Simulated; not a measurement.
## Single-point calculation, with input and output: Be2Si

The run: single-point calculation of Be2Si (Fm-3m, 3 atoms in the cell). Method and program: DFT, hiss, plane waves, PAW.

The structure was built on a prototype by a generator. The geometry comes from this level: r2SCAN. It belongs to a series of runs on one base structure; here: hamiltonian.xc = hiss.

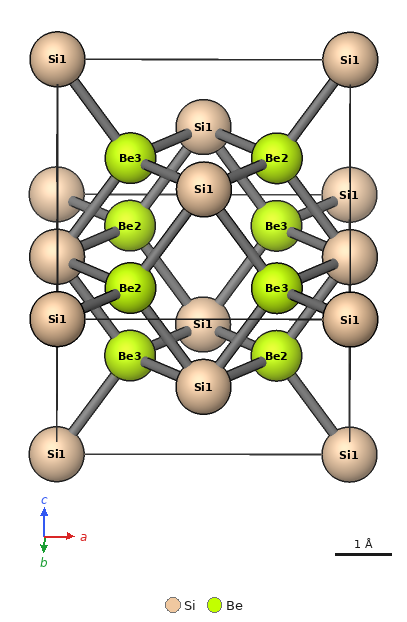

**Figure 1.** The structure as given in the input (ball-and-stick view of the cell 4 times as large as that of the calculation, set on its symmetry axes, seen at an oblique angle; atoms are numbered from 1 in the order of the input). Near neighbours in the crystal (not all of them lie inside the picture): Si has 8 Be at 2.29 Å; Be has 4 Si at 2.29 Å.

What the run reported:

```tsv
quantity	value
outcome	refused by the program
space group (tolerance 0.01 Å)	Fm-3m (225)
hardware	4 threads of Intel Xeon (Sapphire Rapids), 176 GiB of memory available, shared host
```

Diagnosis:

Settings chosen away from the usual ones: hamiltonian.xc = hiss. The program refused the input: “inconsistent input (scf.exx.singularity, hamiltonian.xc): left to auto with a screened hybrid — auto would keep the own limit of the kernel of several ranges that all end (none), and with it the interaction's periodic images, which move energies and levels by what the mesh and the cell leave; type `singularity: none` to keep the periodic images (the run warns where they are large …”

Input:
```yaml
crystal:
  lattice:
    - [0.0, 2.6413830465, 2.6413830465]
    - [2.6413830465, 0.0, 2.6413830465]
    - [2.6413830465, 2.6413830465, 0.0]
  atoms:
    - { symbol: Si, position: [0.0, 0.0, 0.0] }
    - { symbol: Be, position: [0.25, 0.25, 0.25] }
    - { symbol: Be, position: [0.75, 0.75, 0.75] }
kpoints:
  mp_grid: { grid: [4, 4, 4] }
hamiltonian:
  xc: hiss
scf:
  occupations: { method: fermi_dirac, width: 0.02 }
  n_extra_bands: 4
output:
  forces: true
  stress: true
  eigenvalues: true
```

Run as:
```bash
dft run input.yaml --threads 4 --pin off --max-ram 3686MiB --backend cpu --events-out ev --progress --plain --runs-dir out
```

Log:
```
Error: inconsistent input (scf.exx.singularity, hamiltonian.xc): left to auto with a screened hybrid — auto would keep the own limit of the kernel of several ranges that all end (none), and with it the interaction's periodic images, which move energies and levels by what the mesh and the cell leave; type `singularity: none` to keep the periodic images (the run warns where they are large; a level whose exchange reaches to infinity bars it) or, where the run takes it, `regularized` to take out those of a point-like hole
```

The run behind this (3 atoms in its input) lasted 0.85 s of wall time on 4 threads of Intel Xeon Platinum 8488C (Sapphire Rapids). The machine was shared, and the program was a development build.
